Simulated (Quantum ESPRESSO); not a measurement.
# Band gap under strain: Bi₂Se₃ quintuple layer monolayer

Runs of a Bi₂Se₃ quintuple layer monolayer, by PBE in Quantum ESPRESSO; each point is a run of its own. Spin–orbit coupling is left out, which changes the bands of Bi strongly.

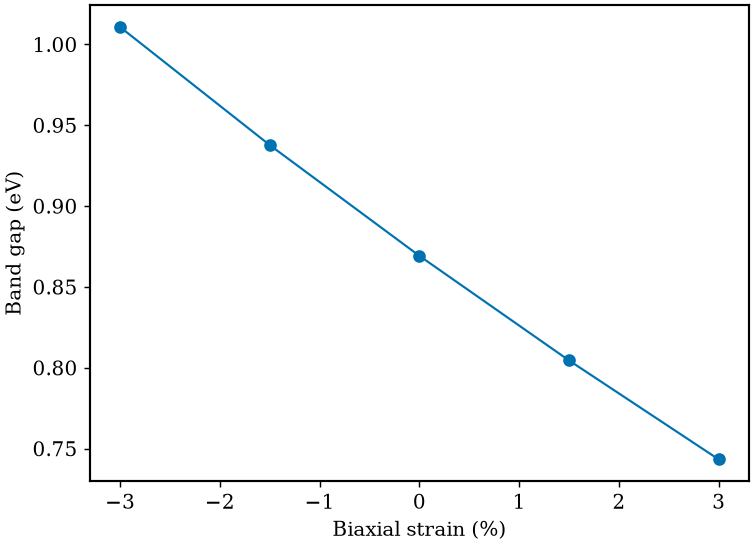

The gap is 0.87 eV in the starting cell, from which the strain counts, 1.01 eV at −3 % and 0.74 eV at +3 %. The gaps are taken between the mesh's k-points, so a finer mesh can make them a little smaller.

```
Biaxial strain (%)  Band gap (eV)
                −3           1.01
              −1.5          0.938
                 0          0.869
               1.5          0.805
                 3          0.743
```

Unless a measurement is named, the values are calculated.

The run (Quantum ESPRESSO, whole script of 5 runs, PBE, Bi2Se3, k-mesh 12×12×1, cutoff 40 Ry) took 8.5 min on 4 MPI ranks of Arm Neoverse V2, shared host.

[This study's Quantum ESPRESSO runs used version 7.5.]
